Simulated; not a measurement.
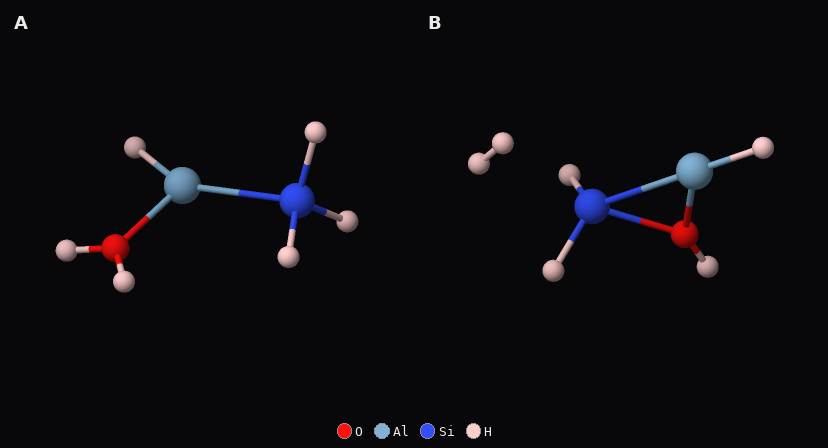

2 stationary structures of one formula. Charge +1, singlet. Geometries: PBE0-D4/def2-TZVP. Electronic energies: RHF-CCSD(T) (frozen core)/def2-TZVPP, without zero-point energy. No frequency run is at hand to confirm each as a minimum. Each is one conformer, not always the lowest.

Rank them by energy, lowest first.

A is lowest; B lies 81.0 kJ/mol above it.

Give E(B) − E(A) in kJ/mol at these levels too: RHF-CCSD(T) (frozen core)/def2-TZVPP; r2SCAN-D4/def2-TZVPP; B3LYP-D4/def2-TZVPP; PBE0-D4/def2-TZVPP; PBE-D4/def2-TZVPP; ωB97M-V/def2-TZVPP; PBE0-D4/def2-TZVP.

| level | E(B) − E(A) (kJ/mol) |
| --- | --- |
| RHF-CCSD(T) (frozen core)/def2-TZVPP | +81.0 |
| r2SCAN-D4/def2-TZVPP | +74.1 |
| B3LYP-D4/def2-TZVPP | +74.9 |
| PBE0-D4/def2-TZVPP | +81.5 |
| PBE-D4/def2-TZVPP | +71.5 |
| ωB97M-V/def2-TZVPP | +71.3 |
| PBE0-D4/def2-TZVP | +78.6 |

Timing: 14 timed runs behind this (inputs of 9 atoms) needed 2.2 to 60 s of wall time each (median 4.6 s), on 2 threads of Arm Neoverse V2. The hosts were shared, and the program was a development build.
